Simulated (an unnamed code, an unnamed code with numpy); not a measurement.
# CdTe: Seebeck coefficient, 300 K against p-type doping, fitted and tested on a withheld row

System: CdTe, 1 Cd and 1 Te in the cell, space group F-43m. Cell as run: a = 4.638, b = 4.638, c = 4.638 Å, angles 60.0, 60.0, 60.0°, 2 atoms. From the study “Carriers in CdTe”.

Method: DFT r2SCAN, scalar-relativistic, plane waves, PAW; PAW set soft_1 (unnamed code). Settings shared by all rows: cutoff 500 eV. The valence top is 3-fold degenerate, so holes have several branches whose masses depend on direction. Spin–orbit coupling, left out here, would split a branch off, which lowers the hole density of states and the p-type Seebeck coefficient. Semilocal functionals usually give gaps that are too small, and light masses that are too light along with them. Spin–orbit coupling is left out, which can shift and split bands of the heavier elements.

Boltzmann transport in rigid bands with a constant relaxation time, without phonon drag. Mean of the diagonal.

Results; the value marked ? is withheld:

```
p-type doping (cm⁻³)  Seebeck coefficient, 300 K (μV/K)
            1.000e17                                  ?
            1.000e18                              574.5
            3.000e18                              480.1
            1.000e19                              377.3
            3.000e19                              285.2
            1.000e20                              188.1
            3.000e20                              107.4
            1.000e21                               51.2
```

Q: Fit the rows given and predict the Seebeck coefficient, 300 K at p-type doping = 1.000e17 cm⁻³.

**Law.** For a non-degenerate semiconductor the Seebeck coefficient moves by (k/e) ln 10 = 198 μV/K for each decade of carriers, a straight line in log10 n. Only rows with |S| over 200 μV/K (a picked bound, near the onset of degeneracy) and past any maximum of |S| are used. In symbols, S = c0 + c1 log10 n, with Seebeck coefficient, 300 K in μV/K.

**Fit.** Least squares on 4 rows: the means are 18.7385 for log10 n and 429.275 for the value; the sums about the means are Sxx = 1.22753 and Sxy = -240.53. So c1 = Sxy/Sxx = -195.947 and c0 = 429.275 − c1 × 18.7385 = 4101.02.

```
p-type doping (cm⁻³)  log10 n  computed     fit  computed − fit
            1.000e18       18     574.5  573.97            0.53
            3.000e18   18.477     480.1  480.51           -0.41
            1.000e19       19     377.3  378.03           -0.73
            3.000e19   19.477     285.2  284.56            0.64
```

The slope is -196 μV/K a decade, 99 % of the non-degenerate 198.

**Prediction.** At p-type doping = 1.000e17 cm⁻³, log10 n = 17, so the law predicts 769.92 μV/K. The computed value is 772.8 μV/K, 2.88 above the prediction (0.4 % of it). The row lies beyond the fitted rows, so this is an extrapolation. The miss is 4.9 times the rms residual of the fit, 0.59.

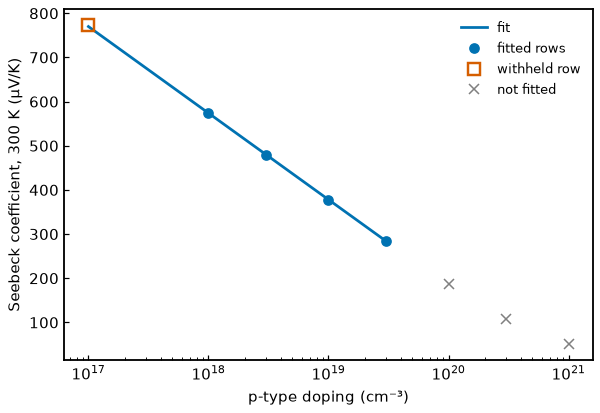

The rows, the fitted law and the withheld row.

Measured cost of this study's runs, whether or not they are used above (unnamed code, r2SCAN, CdTe, 2 atoms, k-mesh 6×6×6, cutoff 500 eV), all on 4 threads of Intel Xeon at 2.50GHz (Skylake/Cascade Lake), shared host:

| run | dense mesh | runs | wall time |
| --- | --- | --- | --- |
| SCF | – | 1 | 3.6 s |
| cell relaxation | – | 2 | 16 to 18 s each |
| SCF, dense-mesh levels and bands, from a saved state | 16×16×16 | 1 | 19 s |
| SCF and states at listed k-points, from a saved state | – | 1 | 12 s |

Each time is that of one step. Some steps read the files of earlier runs, which need not all be listed here.

[Launcher and loader lines and one remark on files are left out of these logs.]

[Logs are printed without paths, hosts, clocks, repeated set-up lines and the standing remarks that a program may print on its own settings, such as how far it seeks lower states.]

[Hosts, paths, dates, database ids (printed as entryN), source tags and the programs' standing remarks are cut or masked in the printed files.]
